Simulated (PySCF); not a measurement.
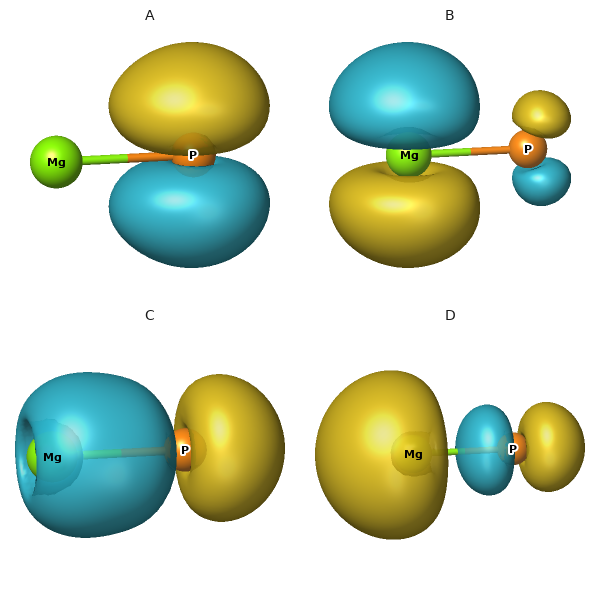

Figure 1: MgP (charge +1, triplet). Four frontier α-spin orbitals, each drawn at the value that holds 80 % of its norm (yellow and cyan are the two phases), in no order; of a degenerate pair one member is drawn.

⟨S²⟩ = 2.06, above the pure value of 2.00.

Computed with PySCF 2.14.0, PBE0/pcseg-1, non-relativistic, at a bond length of 2.516 Å.

**Label each orbital by symmetry, say whether it is occupied, and order them by energy.**

Orbital C: σ, occupied in this spin, −13.17 eV; shared between the atoms (Mg 35 %, P 65 %).
Orbital A: π, occupied in this spin, −12.41 eV; mainly on P (95 %).
Orbital D: σ, empty in this spin, −8.67 eV; mainly on Mg (80 %).
Orbital B: π, empty in this spin, −5.00 eV; mainly on Mg (95 %).
